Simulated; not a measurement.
**Molecular dynamics, with input and output: GaPH₄Cl₂O (part 1 of 3)**

System: GaPH₄Cl₂O.
Method: RKS r2SCAN/def2-SVP.

It belongs to a series of runs on one base structure; here: dynamics from the highest image of the converged band.

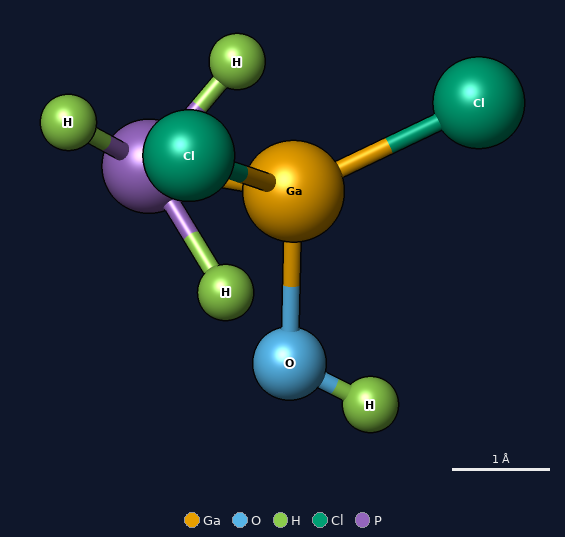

Figure 1. The structure as given in the input (ball-and-stick view, seen at a tilt). Sticks mark near contacts.

## The input
```yaml
crystal:
  periodic: [false, false, false]
  atoms:
    - { symbol: Ga, position_ang: [0.282533, 0.348464, 0.141417] }
    - { symbol: O, position_ang: [-0.148513, -0.114387, 1.924609] }
    - { symbol: H, position_ang: [-1.043574, -0.442306, 2.108994] }
    - { symbol: Cl, position_ang: [2.097658, -0.514469, -0.609152] }
    - { symbol: Cl, position_ang: [-1.453989, 0.431459, -1.131875] }
    - { symbol: P, position_ang: [0.695629, 2.649146, 1.343898] }
    - { symbol: H, position_ang: [1.960846, 2.339853, 0.771008] }
    - { symbol: H, position_ang: [-0.006515, 2.944218, 0.14058] }
    - { symbol: H, position_ang: [0.098026, 1.242122, 1.93832] }
basis:
  gaussian: { orbitals: def2-SVP }
hamiltonian:
  xc: r2scan
md:
  timestep: 0.5
  n_steps: 200
  ensemble: nve
  temperature: 300.0
  initial_velocities: maxwell_boltzmann
  seed: 2441
```

Launch command:
```bash
dft run input.yaml --threads 4 --pin off --max-ram 5120MiB --backend cpu --events-out ev --progress --plain --runs-dir out
```

## The program's output
```
Engine: dft, aarch64-unknown-linux-gnu
Functional definition: r2SCAN
  parameter k0 = 0.174
  parameter k1 = 0.065
  parameter a1 = 4.9479
  exchange = r2scan_x(k0 = k0, k1 = k1, a1 = a1)
  correlation = r2scan_c
1327 factors; their error is unknown
mean field evaluation 1: about -88799.4842 eV, gradient 5.6e1 eV
mean field evaluation 2: about -88770.4730 eV, gradient 1.3e2 eV
mean field evaluation 4: about -88804.6749 eV, gradient 9.7e0 eV
mean field evaluation 8: about -88804.8413 eV, gradient 2.0e-1 eV
mean field evaluation 16: about -88804.7840 eV, gradient 1.1e-4 eV
mean field -88804.78404918 eV, -3263.5156197628 hartree, gradient 1.6e-5 eV, S^2 0.000000; 0 other end points of the search recorded, 0 dependent functions left out
the calculation of the forces begins
reference -88804.78405996 eV, -3263.5156201591 hartree; 46, 46 occupied and 74, 74 virtual orbitals, 1327 factors
md step     0: t =     0.00 fs  T =   300.0 K  F+E_penalty+E_count = -88804.78404918 eV  E_kin = 0.271446 eV  conserved = -88804.51260318 eV  (29 SCF iters)
these checks for a lower state are left out or cut short: starts, cluster_reference, orbital_swaps, neighbouring_geometries, increment
1327 factors; their error is unknown
mean field -88804.78096559 eV, -3263.5155064431 hartree, gradient 2.1e-5 eV, S^2 0.000000; 0 other end points of the search recorded, 0 dependent functions left out
the calculation of the forces begins
reference -88804.78097636 eV, -3263.5155068389 hartree; 46, 46 occupied and 74, 74 virtual orbitals, 1327 factors
md step     1: t =     0.50 fs  T =   296.6 K  F+E_penalty+E_count = -88804.78096559 eV  E_kin = 0.268402 eV  conserved = -88804.51256359 eV  (31 SCF iters)
[... from here on the SCF iterations and repeated set-up lines of each step are left out, up to the last step ...]
md step     2: t =     1.00 fs  T =   286.9 K  F+E_penalty+E_count = -88804.77206462 eV  E_kin = 0.259617 eV  conserved = -88804.51244726 eV  (31 SCF iters)
md step     3: t =     1.50 fs  T =   272.8 K  F+E_penalty+E_count = -88804.75916586 eV  E_kin = 0.246871 eV  conserved = -88804.51229521 eV  (31 SCF iters)
md step     4: t =     2.00 fs  T =   256.9 K  F+E_penalty+E_count = -88804.74463625 eV  E_kin = 0.232474 eV  conserved = -88804.51216244 eV  (32 SCF iters)
md step     5: t =     2.50 fs  T =   241.4 K  F+E_penalty+E_count = -88804.73054241 eV  E_kin = 0.218452 eV  conserved = -88804.51209028 eV  (32 SCF iters)
md step     6: t =     3.00 fs  T =   227.6 K  F+E_penalty+E_count = -88804.71802311 eV  E_kin = 0.205939 eV  conserved = -88804.51208446 eV  (32 SCF iters)
md step     7: t =     3.50 fs  T =   215.6 K  F+E_penalty+E_count = -88804.70719594 eV  E_kin = 0.195077 eV  conserved = -88804.51211851 eV  (32 SCF iters)
md step     8: t =     4.00 fs  T =   204.9 K  F+E_penalty+E_count = -88804.69755409 eV  E_kin = 0.185399 eV  conserved = -88804.51215525 eV  (32 SCF iters)
md step     9: t =     4.50 fs  T =   194.9 K  F+E_penalty+E_count = -88804.68853108 eV  E_kin = 0.176361 eV  conserved = -88804.51216978 eV  (32 SCF iters)
md step    10: t =     5.00 fs  T =   185.4 K  F+E_penalty+E_count = -88804.67989484 eV  E_kin = 0.167737 eV  conserved = -88804.51215735 eV  (32 SCF iters)
md step    11: t =     5.50 fs  T =   176.5 K  F+E_penalty+E_count = -88804.67183193 eV  E_kin = 0.159703 eV  conserved = -88804.51212930 eV  (32 SCF iters)
md step    12: t =     6.00 fs  T =   168.7 K  F+E_penalty+E_count = -88804.66477893 eV  E_kin = 0.152676 eV  conserved = -88804.51210268 eV  (32 SCF iters)
md step    13: t =     6.50 fs  T =   162.5 K  F+E_penalty+E_count = -88804.65915369 eV  E_kin = 0.147061 eV  conserved = -88804.51209252 eV  (32 SCF iters)
md step    14: t =     7.00 fs  T =   158.1 K  F+E_penalty+E_count = -88804.65512381 eV  E_kin = 0.143019 eV  conserved = -88804.51210445 eV  (32 SCF iters)
md step    15: t =     7.50 fs  T =   155.1 K  F+E_penalty+E_count = -88804.65251406 eV  E_kin = 0.140381 eV  conserved = -88804.51213328 eV  (32 SCF iters)
md step    16: t =     8.00 fs  T =   153.3 K  F+E_penalty+E_count = -88804.65089198 eV  E_kin = 0.138729 eV  conserved = -88804.51216284 eV  (32 SCF iters)
md step    17: t =     8.50 fs  T =   152.1 K  F+E_penalty+E_count = -88804.64982344 eV  E_kin = 0.137651 eV  conserved = -88804.51217234 eV  (32 SCF iters)
md step    18: t =     9.00 fs  T =   151.5 K  F+E_penalty+E_count = -88804.64920466 eV  E_kin = 0.137060 eV  conserved = -88804.51214481 eV  (30 SCF iters)
md step    19: t =     9.50 fs  T =   151.9 K  F+E_penalty+E_count = -88804.64950958 eV  E_kin = 0.137428 eV  conserved = -88804.51208154 eV  (32 SCF iters)
md step    20: t =    10.00 fs  T =   154.4 K  F+E_penalty+E_count = -88804.65175051 eV  E_kin = 0.139742 eV  conserved = -88804.51200897 eV  (32 SCF iters)
md step    21: t =    10.50 fs  T =   160.4 K  F+E_penalty+E_count = -88804.65705843 eV  E_kin = 0.145088 eV  conserved = -88804.51197023 eV  (32 SCF iters)
md step    22: t =    11.00 fs  T =   170.2 K  F+E_penalty+E_count = -88804.66602150 eV  E_kin = 0.154021 eV  conserved = -88804.51200065 eV  (32 SCF iters)
md step    23: t =    11.50 fs  T =   183.5 K  F+E_penalty+E_count = -88804.67814862 eV  E_kin = 0.166044 eV  conserved = -88804.51210428 eV  (32 SCF iters)
md step    24: t =    12.00 fs  T =   198.5 K  F+E_penalty+E_count = -88804.69181703 eV  E_kin = 0.179569 eV  conserved = -88804.51224789 eV  (32 SCF iters)
md step    25: t =    12.50 fs  T =   212.6 K  F+E_penalty+E_count = -88804.70478065 eV  E_kin = 0.192400 eV  conserved = -88804.51238025 eV  (32 SCF iters)
md step    26: t =    13.00 fs  T =   223.8 K  F+E_penalty+E_count = -88804.71495678 eV  E_kin = 0.202497 eV  conserved = -88804.51245944 eV  (32 SCF iters)
md step    27: t =    13.50 fs  T =   230.6 K  F+E_penalty+E_count = -88804.72108001 eV  E_kin = 0.208610 eV  conserved = -88804.51246979 eV  (32 SCF iters)
md step    28: t =    14.00 fs  T =   232.7 K  F+E_penalty+E_count = -88804.72296023 eV  E_kin = 0.210539 eV  conserved = -88804.51242130 eV  (32 SCF iters)
md step    29: t =    14.50 fs  T =   231.0 K  F+E_penalty+E_count = -88804.72133428 eV  E_kin = 0.208994 eV  conserved = -88804.51233987 eV  (32 SCF iters)
md step    30: t =    15.00 fs  T =   226.8 K  F+E_penalty+E_count = -88804.71746276 eV  E_kin = 0.205208 eV  conserved = -88804.51225498 eV  (32 SCF iters)
md step    31: t =    15.50 fs  T =   221.6 K  F+E_penalty+E_count = -88804.71266263 eV  E_kin = 0.200472 eV  conserved = -88804.51219073 eV  (32 SCF iters)
md step    32: t =    16.00 fs  T =   216.4 K  F+E_penalty+E_count = -88804.70792510 eV  E_kin = 0.195765 eV  conserved = -88804.51216005 eV  (32 SCF iters)
md step    33: t =    16.50 fs  T =   211.7 K  F+E_penalty+E_count = -88804.70371867 eV  E_kin = 0.191557 eV  conserved = -88804.51216158 eV  (32 SCF iters)
md step    34: t =    17.00 fs  T =   207.6 K  F+E_penalty+E_count = -88804.70002583 eV  E_kin = 0.187848 eV  conserved = -88804.51217772 eV  (32 SCF iters)
md step    35: t =    17.50 fs  T =   203.8 K  F+E_penalty+E_count = -88804.69660767 eV  E_kin = 0.184423 eV  conserved = -88804.51218513 eV  (32 SCF iters)
md step    36: t =    18.00 fs  T =   200.3 K  F+E_penalty+E_count = -88804.69337323 eV  E_kin = 0.181209 eV  conserved = -88804.51216409 eV  (32 SCF iters)
md step    37: t =    18.50 fs  T =   197.3 K  F+E_penalty+E_count = -88804.69066806 eV  E_kin = 0.178554 eV  conserved = -88804.51211412 eV  (30 SCF iters)
md step    38: t =    19.00 fs  T =   195.9 K  F+E_penalty+E_count = -88804.68927212 eV  E_kin = 0.177215 eV  conserved = -88804.51205757 eV  (32 SCF iters)
md step    39: t =    19.50 fs  T =   196.8 K  F+E_penalty+E_count = -88804.69005585 eV  E_kin = 0.178029 eV  conserved = -88804.51202679 eV  (32 SCF iters)
md step    40: t =    20.00 fs  T =   200.5 K  F+E_penalty+E_count = -88804.69348922 eV  E_kin = 0.181448 eV  conserved = -88804.51204127 eV  (32 SCF iters)
md step    41: t =    20.50 fs  T =   207.0 K  F+E_penalty+E_count = -88804.69935313 eV  E_kin = 0.187262 eV  conserved = -88804.51209108 eV  (32 SCF iters)
md step    42: t =    21.00 fs  T =   215.2 K  F+E_penalty+E_count = -88804.70689271 eV  E_kin = 0.194750 eV  conserved = -88804.51214231 eV  (32 SCF iters)
md step    43: t =    21.50 fs  T =   224.5 K  F+E_penalty+E_count = -88804.71533035 eV  E_kin = 0.203170 eV  conserved = -88804.51216009 eV  (32 SCF iters)
md step    44: t =    22.00 fs  T =   234.6 K  F+E_penalty+E_count = -88804.72440068 eV  E_kin = 0.212271 eV  conserved = -88804.51212968 eV  (32 SCF iters)
md step    45: t =    22.50 fs  T =   245.9 K  F+E_penalty+E_count = -88804.73458399 eV  E_kin = 0.222521 eV  conserved = -88804.51206281 eV  (32 SCF iters)
md step    46: t =    23.00 fs  T =   259.7 K  F+E_penalty+E_count = -88804.74693370 eV  E_kin = 0.234945 eV  conserved = -88804.51198893 eV  (32 SCF iters)
md step    47: t =    23.50 fs  T =   277.0 K  F+E_penalty+E_count = -88804.76261833 eV  E_kin = 0.250677 eV  conserved = -88804.51194159 eV  (32 SCF iters)
md step    48: t =    24.00 fs  T =   298.9 K  F+E_penalty+E_count = -88804.78239152 eV  E_kin = 0.270444 eV  conserved = -88804.51194722 eV  (32 SCF iters)
md step    49: t =    24.50 fs  T =   325.1 K  F+E_penalty+E_count = -88804.80617880 eV  E_kin = 0.294162 eV  conserved = -88804.51201687 eV  (31 SCF iters)
md step    50: t =    25.00 fs  T =   354.5 K  F+E_penalty+E_count = -88804.83290547 eV  E_kin = 0.320762 eV  conserved = -88804.51214364 eV  (32 SCF iters)
md step    51: t =    25.50 fs  T =   385.0 K  F+E_penalty+E_count = -88804.86061393 eV  E_kin = 0.348312 eV  conserved = -88804.51230185 eV  (32 SCF iters)
md step    52: t =    26.00 fs  T =   413.8 K  F+E_penalty+E_count = -88804.88686336 eV  E_kin = 0.374407 eV  conserved = -88804.51245630 eV  (32 SCF iters)
md step    53: t =    26.50 fs  T =   438.5 K  F+E_penalty+E_count = -88804.90930512 eV  E_kin = 0.396737 eV  conserved = -88804.51256840 eV  (32 SCF iters)
md step    54: t =    27.00 fs  T =   457.2 K  F+E_penalty+E_count = -88804.92627961 eV  E_kin = 0.413667 eV  conserved = -88804.51261274 eV  (32 SCF iters)
md step    55: t =    27.50 fs  T =   469.3 K  F+E_penalty+E_count = -88804.93720000 eV  E_kin = 0.424612 eV  conserved = -88804.51258827 eV  (32 SCF iters)
md step    56: t =    28.00 fs  T =   475.3 K  F+E_penalty+E_count = -88804.94253875 eV  E_kin = 0.430017 eV  conserved = -88804.51252208 eV  (31 SCF iters)
md step    57: t =    28.50 fs  T =   476.3 K  F+E_penalty+E_count = -88804.94342073 eV  E_kin = 0.430974 eV  conserved = -88804.51244649 eV  (31 SCF iters)
md step    58: t =    29.00 fs  T =   473.9 K  F+E_penalty+E_count = -88804.94113377 eV  E_kin = 0.428759 eV  conserved = -88804.51237435 eV  (31 SCF iters)
md step    59: t =    29.50 fs  T =   469.3 K  F+E_penalty+E_count = -88804.93690317 eV  E_kin = 0.424604 eV  conserved = -88804.51229911 eV  (31 SCF iters)
md step    60: t =    30.00 fs  T =   463.9 K  F+E_penalty+E_count = -88804.93197200 eV  E_kin = 0.419761 eV  conserved = -88804.51221050 eV  (30 SCF iters)
md step    61: t =    30.50 fs  T =   459.4 K  F+E_penalty+E_count = -88804.92775694 eV  E_kin = 0.415645 eV  conserved = -88804.51211190 eV  (31 SCF iters)
md step    62: t =    31.00 fs  T =   457.3 K  F+E_penalty+E_count = -88804.92580675 eV  E_kin = 0.413781 eV  conserved = -88804.51202578 eV  (31 SCF iters)
md step    63: t =    31.50 fs  T =   459.2 K  F+E_penalty+E_count = -88804.92746656 eV  E_kin = 0.415483 eV  conserved = -88804.51198392 eV  (31 SCF iters)
md step    64: t =    32.00 fs  T =   465.7 K  F+E_penalty+E_count = -88804.93340460 eV  E_kin = 0.421397 eV  conserved = -88804.51200721 eV  (32 SCF iters)
md step    65: t =    32.50 fs  T =   476.5 K  F+E_penalty+E_count = -88804.94328532 eV  E_kin = 0.431190 eV  conserved = -88804.51209504 eV  (32 SCF iters)
md step    66: t =    33.00 fs  T =   490.2 K  F+E_penalty+E_count = -88804.95576181 eV  E_kin = 0.443535 eV  conserved = -88804.51222658 eV  (32 SCF iters)
md step    67: t =    33.50 fs  T =   504.4 K  F+E_penalty+E_count = -88804.96878720 eV  E_kin = 0.456419 eV  conserved = -88804.51236793 eV  (32 SCF iters)
md step    68: t =    34.00 fs  T =   516.9 K  F+E_penalty+E_count = -88804.98013795 eV  E_kin = 0.467656 eV  conserved = -88804.51248158 eV  (32 SCF iters)
md step    69: t =    34.50 fs  T =   525.5 K  F+E_penalty+E_count = -88804.98801367 eV  E_kin = 0.475480 eV  conserved = -88804.51253362 eV  (32 SCF iters)
md step    70: t =    35.00 fs  T =   529.5 K  F+E_penalty+E_count = -88804.99158575 eV  E_kin = 0.479084 eV  conserved = -88804.51250193 eV  (32 SCF iters)
md step    71: t =    35.50 fs  T =   529.3 K  F+E_penalty+E_count = -88804.99134668 eV  E_kin = 0.478959 eV  conserved = -88804.51238750 eV  (32 SCF iters)
md step    72: t =    36.00 fs  T =   527.0 K  F+E_penalty+E_count = -88804.98908825 eV  E_kin = 0.476866 eV  conserved = -88804.51222192 eV  (32 SCF iters)
md step    73: t =    36.50 fs  T =   525.3 K  F+E_penalty+E_count = -88804.98739908 eV  E_kin = 0.475337 eV  conserved = -88804.51206236 eV  (32 SCF iters)
md step    74: t =    37.00 fs  T =   527.0 K  F+E_penalty+E_count = -88804.98877757 eV  E_kin = 0.476811 eV  conserved = -88804.51196689 eV  (32 SCF iters)
md step    75: t =    37.50 fs  T =   533.6 K  F+E_penalty+E_count = -88804.99473544 eV  E_kin = 0.482771 eV  conserved = -88804.51196478 eV  (30 SCF iters)
md step    76: t =    38.00 fs  T =   545.2 K  F+E_penalty+E_count = -88805.00535002 eV  E_kin = 0.493309 eV  conserved = -88804.51204113 eV  (30 SCF iters)
md step    77: t =    38.50 fs  T =   560.7 K  F+E_penalty+E_count = -88805.01947927 eV  E_kin = 0.507327 eV  conserved = -88804.51215182 eV  (30 SCF iters)
md step    78: t =    39.00 fs  T =   578.2 K  F+E_penalty+E_count = -88805.03542413 eV  E_kin = 0.523170 eV  conserved = -88804.51225399 eV  (30 SCF iters)
md step    79: t =    39.50 fs  T =   596.0 K  F+E_penalty+E_count = -88805.05158874 eV  E_kin = 0.539261 eV  conserved = -88804.51232782 eV  (30 SCF iters)
md step    80: t =    40.00 fs  T =   612.7 K  F+E_penalty+E_count = -88805.06680367 eV  E_kin = 0.554426 eV  conserved = -88804.51237731 eV  (30 SCF iters)
md step    81: t =    40.50 fs  T =   627.6 K  F+E_penalty+E_count = -88805.08027677 eV  E_kin = 0.567858 eV  conserved = -88804.51241863 eV  (30 SCF iters)
md step    82: t =    41.00 fs  T =   639.8 K  F+E_penalty+E_count = -88805.09135338 eV  E_kin = 0.578889 eV  conserved = -88804.51246422 eV  (30 SCF iters)
md step    83: t =    41.50 fs  T =   648.5 K  F+E_penalty+E_count = -88805.09932034 eV  E_kin = 0.586806 eV  conserved = -88804.51251392 eV  (30 SCF iters)
md step    84: t =    42.00 fs  T =   653.0 K  F+E_penalty+E_count = -88805.10339841 eV  E_kin = 0.590844 eV  conserved = -88804.51255419 eV  (30 SCF iters)
md step    85: t =    42.50 fs  T =   652.5 K  F+E_penalty+E_count = -88805.10294542 eV  E_kin = 0.590382 eV  conserved = -88804.51256311 eV  (30 SCF iters)
md step    86: t =    43.00 fs  T =   646.8 K  F+E_penalty+E_count = -88805.09779610 eV  E_kin = 0.585278 eV  conserved = -88804.51251856 eV  (30 SCF iters)
md step    87: t =    43.50 fs  T =   636.8 K  F+E_penalty+E_count = -88805.08860409 eV  E_kin = 0.576194 eV  conserved = -88804.51241037 eV  (31 SCF iters)
md step    88: t =    44.00 fs  T =   624.2 K  F+E_penalty+E_count = -88805.07699988 eV  E_kin = 0.564748 eV  conserved = -88804.51225166 eV  (31 SCF iters)
md step    89: t =    44.50 fs  T =   611.5 K  F+E_penalty+E_count = -88805.06538620 eV  E_kin = 0.553303 eV  conserved = -88804.51208308 eV  (31 SCF iters)
md step    90: t =    45.00 fs  T =   601.6 K  F+E_penalty+E_count = -88805.05630959 eV  E_kin = 0.544347 eV  conserved = -88804.51196290 eV  (31 SCF iters)
md step    91: t =    45.50 fs  T =   596.4 K  F+E_penalty+E_count = -88805.05157505 eV  E_kin = 0.539635 eV  conserved = -88804.51194013 eV  (31 SCF iters)
md step    92: t =    46.00 fs  T =   596.2 K  F+E_penalty+E_count = -88805.05150619 eV  E_kin = 0.539481 eV  conserved = -88804.51202550 eV  (31 SCF iters)
md step    93: t =    46.50 fs  T =   599.7 K  F+E_penalty+E_count = -88805.05478550 eV  E_kin = 0.542605 eV  conserved = -88804.51218086 eV  (31 SCF iters)
md step    94: t =    47.00 fs  T =   604.2 K  F+E_penalty+E_count = -88805.05902861 eV  E_kin = 0.546690 eV  conserved = -88804.51233844 eV  (31 SCF iters)
md step    95: t =    47.50 fs  T =   607.2 K  F+E_penalty+E_count = -88805.06180997 eV  E_kin = 0.549374 eV  conserved = -88804.51243645 eV  (31 SCF iters)
md step    96: t =    48.00 fs  T =   606.9 K  F+E_penalty+E_count = -88805.06161169 eV  E_kin = 0.549166 eV  conserved = -88804.51244604 eV  (31 SCF iters)
md step    97: t =    48.50 fs  T =   603.3 K  F+E_penalty+E_count = -88805.05828021 eV  E_kin = 0.545904 eV  conserved = -88804.51237663 eV  (31 SCF iters)
md step    98: t =    49.00 fs  T =   597.5 K  F+E_penalty+E_count = -88805.05289808 eV  E_kin = 0.540636 eV  conserved = -88804.51226255 eV  (31 SCF iters)
md step    99: t =    49.50 fs  T =   591.4 K  F+E_penalty+E_count = -88805.04725900 eV  E_kin = 0.535114 eV  conserved = -88804.51214478 eV  (32 SCF iters)
md step   100: t =    50.00 fs  T =   587.0 K  F+E_penalty+E_count = -88805.04322512 eV  E_kin = 0.531169 eV  conserved = -88804.51205619 eV  (32 SCF iters)
md step   101: t =    50.50 fs  T =   586.0 K  F+E_penalty+E_count = -88805.04219765 eV  E_kin = 0.530182 eV  conserved = -88804.51201539 eV  (32 SCF iters)
md step   102: t =    51.00 fs  T =   588.9 K  F+E_penalty+E_count = -88805.04482831 eV  E_kin = 0.532807 eV  conserved = -88804.51202171 eV  (32 SCF iters)
md step   103: t =    51.50 fs  T =   595.7 K  F+E_penalty+E_count = -88805.05102284 eV  E_kin = 0.538963 eV  conserved = -88804.51205958 eV  (32 SCF iters)
md step   104: t =    52.00 fs  T =   605.7 K  F+E_penalty+E_count = -88805.06018684 eV  E_kin = 0.548081 eV  conserved = -88804.51210550 eV  (32 SCF iters)
md step   105: t =    52.50 fs  T =   618.3 K  F+E_penalty+E_count = -88805.07159909 eV  E_kin = 0.559462 eV  conserved = -88804.51213732 eV  (32 SCF iters)
md step   106: t =    53.00 fs  T =   632.8 K  F+E_penalty+E_count = -88805.08474062 eV  E_kin = 0.572590 eV  conserved = -88804.51215031 eV  (32 SCF iters)
```

Cost: the r2SCAN/def2-SVP dynamics run behind this (9 atoms in its input) took 11 min on 4 threads of Arm Neoverse V2, with a peak memory of 0.22 GiB. The host was shared, so the time is rough. The program was a development build.
